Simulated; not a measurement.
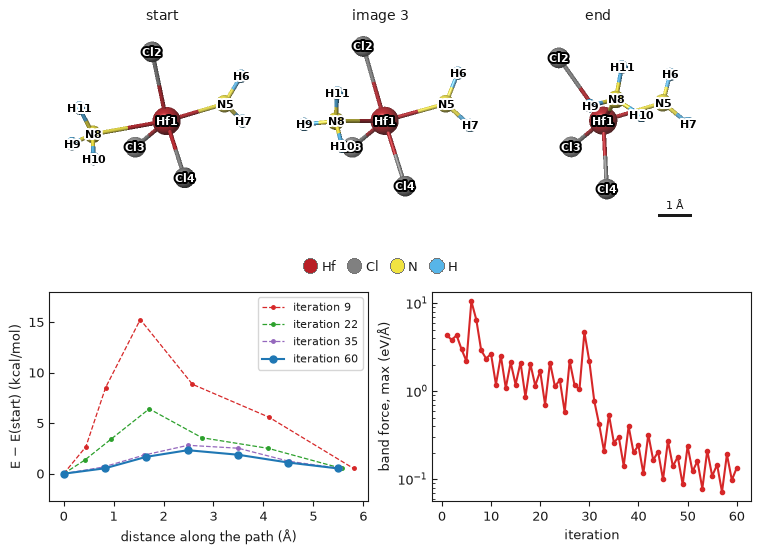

A search for the minimum-energy path of HfN₂H₅Cl₃ by the nudged elastic band. Images are numbered from 0 (start) to 6 (end). The plot follows the band through its iterations. A ball-and-stick model, seen at a tilt.

Level of theory: RKS PBE-D4/def2-SVP. Run with 5 movable images; climbing image; force threshold 0.05 eV/Å; iteration limit 60; optimiser L-BFGS; largest step 0.5 Å; starting path through a guess of the saddle point.

> Judge this run.

The result isn't final. The band hadn't converged when the run stopped after 60 iterations. The largest component of the band force went from 4.3 to 0.13 eV/Å. The barrier read from it is provisional, though the highest image hardly moved in the last two iterations. The step length is far from the usual. The first iteration put the highest image at 98.56 kcal/mol. The energy climbs by 2.33 kcal/mol to image 3 and then falls by 1.81 kcal/mol, so the end point sits at +0.52 kcal/mol.

Cost: 10 min on 4 threads of Arm Neoverse V2 (shared host), peak memory 0.23 GiB.
